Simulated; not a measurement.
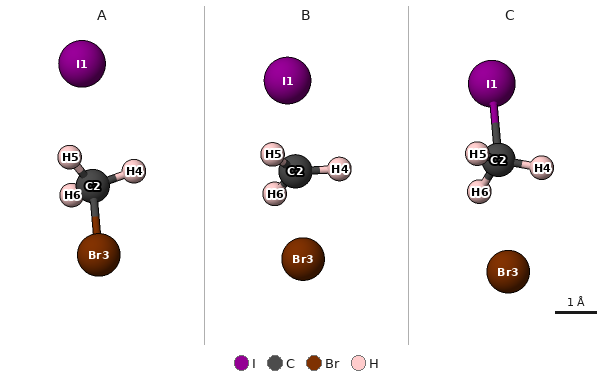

Three geometries of CH3BrI (charge −1): a saddle point and the two minima that it joins, in shuffled order. Style: ball-and-stick. Shown from a free direction. Sticks join atoms that are closer than about 1.2 times the sum of their covalent radii (a little more with hydrogen).

Stationary points at PBE0-D4/def2-TZVPD, single-point energies with CCSD(T)/CBS, B3LYP-D4, RPA@PBE, CCSD(T) (def2-TZVPPD where no basis is named). The energies are electronic, without zero-point or thermal terms, and both ends are the minima reached downhill from the saddle, with any fragments still in contact. CCSD(T)/CBS stands for a frozen-core estimate: MP2 correlation extrapolated from def2-TZVPPD and def2-QZVPPD, CCSD(T) minus MP2 from the smaller set. Elements past krypton carry the basis set's effective core potentials.

> Identify the saddle point and describe the reaction.

Frame B is the saddle point. Counted by bonded pieces, C holds Br + CH₃I and A holds CH₃Br + I. From C over the saddle to A, a bond forms: C2–Br3 (3.20 → 2.51 → 1.97 Å). A bond breaks: I1–C2 (2.18 → 2.60 → 3.50 Å). The saddle has one imaginary mode, 335i cm⁻¹. With CCSD(T)/CBS the barrier is 8.2 kcal/mol from C and 12.3 kcal/mol from A, and A lies 4.1 kcal/mol below C.

```
      level  barrier from C (kcal/mol)  barrier from A (kcal/mol)  A less C (kcal/mol)
CCSD(T)/CBS                        8.2                       12.3                 −4.1
   B3LYP-D4                        4.0                        8.1                 −4.1
    RPA@PBE                        5.9                       10.4                 −4.5
    CCSD(T)                        8.3                       13.1                 −4.7
```

Against CCSD(T)/CBS, CCSD(T) comes closest on the barrier from C (+0.2 kcal/mol) and B3LYP-D4 misses most (−4.2 kcal/mol).

Limits of the set-up: the start holds two separate molecules, 3.1 Å apart at their closest, whose relative position is a soft coordinate.

Timing: 12 of the runs behind this (inputs of 6 atoms) took 1.6 to 39 s of wall time each (median 13 s), on 4 threads of virtual AMD Turin. Among them: B3LYP-D4/def2-TZVPPD (3 runs), 1.6 to 1.9 s each; CCSD(T)/def2-TZVPPD (3 runs), 22 to 24 s each; PBE0-D4/def2-TZVPD vibrational analysis (3 runs), 34 to 39 s each. Launch command: `dft run in.yaml --threads 4 --pin off --events-out ev --progress --plain --max-ram 9574MiB`. The times give a sense of scale, and aren't a controlled comparison. The hosts were shared, and the program was a development build.
